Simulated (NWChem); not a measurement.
## Energy and gradient calculation of CH$_{8}$O$_{2}$Si$_{2}$

The run: energy and gradient calculation of CH$_{8}$O$_{2}$Si$_{2}$, SMILES CO[SiH](O)[SiH3]. Method and program: HF/def2-SVP, RHF (NWChem 7.3.0).

The geometry comes from this level: PBE0-D4/def2-TZVP.

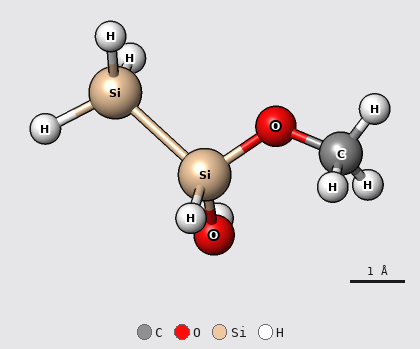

**Figure 1.** The structure as given in the input (ball-and-stick view, seen at a tilt).

Input file
```python
from ase import Atoms
from ase.calculators.nwchem import NWChem

atoms = Atoms(['C', 'O', 'Si', 'O', 'Si', 'H', 'H', 'H', 'H', 'H', 'H', 'H', 'H'], positions=[
    [-1.358800, 1.560200, -1.058000],
    [-0.922000, 0.548500, -0.176000],
    [0.631500, 0.030200, -0.083000],
    [1.146300, -0.720800, -1.457600],
    [0.662900, -1.399800, 1.772400],
    [-2.358800, 1.872900, -0.753200],
    [-0.695300, 2.432100, -1.027300],
    [-1.403400, 1.192800, -2.087900],
    [1.541900, 1.201600, 0.021500],
    [0.760500, -1.572600, -1.667900],
    [-0.158200, -2.611200, 1.491400],
    [0.119400, -0.725400, 2.981100],
    [2.054600, -1.843500, 2.059300],
])

calc = NWChem(
    label='sp',
    theory='scf',
    memory='2200 mb',
    basis='def2-SVP',
    basispar='spherical bse',
    scf={'nopen': '0', 'rhf': None, 'thresh': '1e-08', 'maxiter': '80'},
)
atoms.calc = calc

forces = atoms.get_forces()
e = atoms.get_potential_energy()
print(f"E = {e:.6f} eV")
print("forces (eV/A):")
for s, f in zip(atoms.symbols, forces):
    print(f"{s:2s} {f[0]:10.5f} {f[1]:10.5f} {f[2]:10.5f}")
print("dipole (e A):", atoms.get_dipole_moment().round(4))
```

File sp.nwi
```
title "sp"

permanent_dir sp

scratch_dir sp

start sp

geometry units angstrom nocenter noautosym noautoz
  C  -1.3588000000000000e+00 1.5602000000000000e+00 -1.0580000000000001e+00
  O  -9.2200000000000004e-01 5.4849999999999999e-01 -1.7599999999999999e-01
  Si 6.3149999999999995e-01 3.0200000000000001e-02 -8.3000000000000004e-02
  O  1.1463000000000001e+00 -7.2080000000000000e-01 -1.4576000000000000e+00
  Si 6.6290000000000004e-01 -1.3997999999999999e+00 1.7724000000000000e+00
  H  -2.3588000000000000e+00 1.8729000000000000e+00 -7.5319999999999998e-01
  H  -6.9530000000000003e-01 2.4321000000000002e+00 -1.0273000000000001e+00
  H  -1.4034000000000000e+00 1.1928000000000001e+00 -2.0878999999999999e+00
  H  1.5419000000000000e+00 1.2016000000000000e+00 2.1499999999999998e-02
  H  7.6049999999999995e-01 -1.5726000000000000e+00 -1.6678999999999999e+00
  H  -1.5820000000000001e-01 -2.6112000000000002e+00 1.4914000000000001e+00
  H  1.1940000000000001e-01 -7.2540000000000004e-01 2.9811000000000001e+00
  H  2.0546000000000002e+00 -1.8434999999999999e+00 2.0592999999999999e+00
end

memory 2200 mb

basis spherical bse noprint
   * library def2-SVP
end

scf
  nopen 0
  rhf
  thresh 1e-08
  maxiter 80
end

task scf gradient
```

Run on 1 thread of Intel Xeon (Sapphire Rapids), 16 GiB of memory available, shared host.

Launch command:
```bash
export ASE_NWCHEM_COMMAND="nwchem PREFIX.nwi > PREFIX.nwo"
python run.py
```

What the program printed
```
E = -20948.794557 eV
forces (eV/A):
C    -0.09570   -0.21998    0.24564
O    -0.23762    0.50517   -0.53777
Si    0.44650    0.29928    0.20620
O    -0.45262   -0.92385   -0.28190
Si    0.06428   -0.19232    0.21109
H     0.10058   -0.01671   -0.05291
H    -0.07230   -0.10192    0.01064
H     0.00951    0.02653    0.10850
H    -0.13421   -0.12048    0.07425
H     0.36854    0.70212    0.06783
H     0.03394    0.05559    0.00699
H     0.02751   -0.01635   -0.06937
H    -0.05831    0.00293    0.01090
dipole (e A): [-0.19    0.013  -0.1858]
```

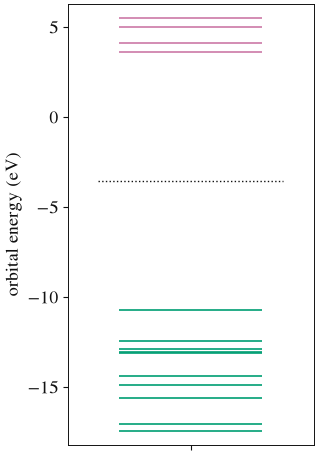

**Figure 2.** Orbital energies near the frontier; the dotted line parts filled from empty levels, and levels within 0.02 eV of each other stand side by side. Highest filled −10.76 eV, lowest empty 3.61 eV, 14.37 eV apart.

Results in brief

| quantity | value |
| --- | --- |
| outcome | converged |
| total energy | −769.854007 hartree |
| basis functions | 118 |
| largest force | 1.067 eV/Å |
| HOMO | −10.76 eV |
| LUMO | 3.61 eV |
| dipole moment | 1.28 D |
| wall time | 26 s |
| peak memory | 0.099 GiB |
